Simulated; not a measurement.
# CH8Ge: the cost of one run

Method: RKS PBE0/def2-mTZVP.

1 further run of the same task is left out (it didn't finish).

## Step 1: The system as given

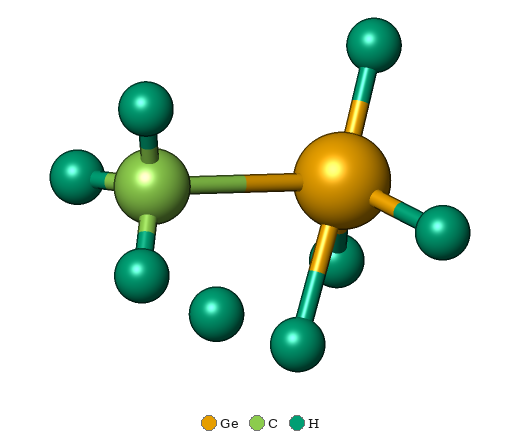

Start, viewed from a chosen angle; germanium amber, carbon green, hydrogen teal.

Structure file:

```xyz
10

Ge    0.0000    0.0000    0.0000
C     0.0000    0.0000    2.3100
H    -0.9996   -0.3092    2.6805
H     0.7676   -0.7111    2.6805
H     0.2320    1.0203    2.6805
H     1.4616    0.0000   -0.5162
H    -0.7300    1.2648   -0.5162
H    -0.7300   -1.2648   -0.5162
H     0.6884   -1.6150    0.5833
H     0.5495   -1.2893    1.5621
```

## Step 2: Pulling towards end A

Springs on the bonds that form and break draw the guess towards this end; the thresholds are loose.

Input file input.yaml:

```yaml
crystal:
  periodic: [false, false, false]
  atoms:
    - { symbol: Ge, position_ang: [0.0, 0.0, 0.0] }
    - { symbol: C, position_ang: [0.0, 0.0, 2.31] }
    - { symbol: H, position_ang: [-0.9996, -0.3092, 2.6805] }
    - { symbol: H, position_ang: [0.7676, -0.7111, 2.6805] }
    - { symbol: H, position_ang: [0.232, 1.0203, 2.6805] }
    - { symbol: H, position_ang: [1.4616, 0.0, -0.5162] }
    - { symbol: H, position_ang: [-0.73, 1.2648, -0.5162] }
    - { symbol: H, position_ang: [-0.73, -1.2648, -0.5162] }
    - { symbol: H, position_ang: [0.6884, -1.615, 0.5833] }
    - { symbol: H, position_ang: [0.5495, -1.2893, 1.5621] }
basis:
  gaussian: { orbitals: def2-mTZVP }
hamiltonian:
  xc: pbe0
relax:
  f_tol: 0.15
  max_steps: 25
  restrain:
    - { distance: [0, 8], at: 2.75, k: 30.0 }
    - { distance: [9, 1], at: 2.31, k: 30.0 }
    - { distance: [0, 1], at: 1.96, k: 30.0 }
    - { distance: [9, 8], at: 0.66, k: 30.0 }
```

Launch:

```bash
$ dft run input.yaml --threads 1 --pin off --max-ram 2048MiB --backend cpu --events-out ev --progress --plain --runs-dir out
```

**Question.** How long does this run take on 1 thread of Arm Neoverse V2, shared host, and how much memory does it need?

About 27 s, with a peak of 0.15 GiB.
